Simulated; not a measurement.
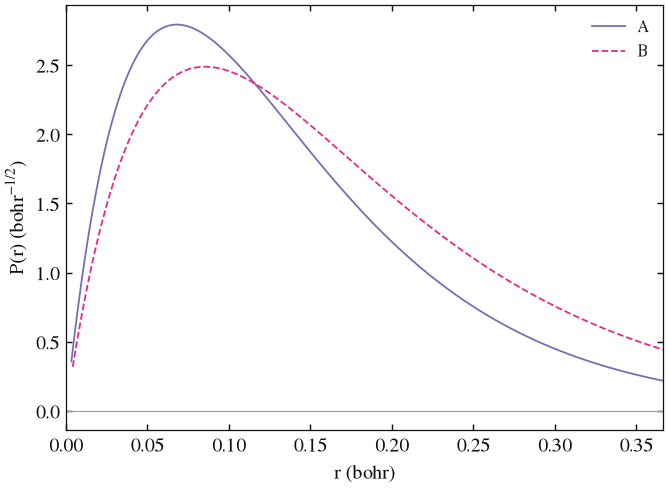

Two nuclei with the same 10 electrons, [Ne], were computed: Mg²⁺; P⁵⁺. The calculation used the in-house radial solver at this level: non-relativistic Kohn-Sham, PBE, spin-polarised, spherical densities, point nucleus.

The plot shows P(r) = r R(r) of the 1s down orbital in both runs.

Q: Which curve belongs to which run?

Answer: A is P⁵⁺ (⟨r⟩ = 0.104 bohr, eigenvalue −2157 eV); B is Mg²⁺ (⟨r⟩ = 0.131 bohr, eigenvalue −1278 eV). The larger nuclear charge pulls the orbital in.

Cost: of two timed runs behind this, the shorter took 3.4 s of wall time and the longer 3.7 s, on one thread (processor not recorded).
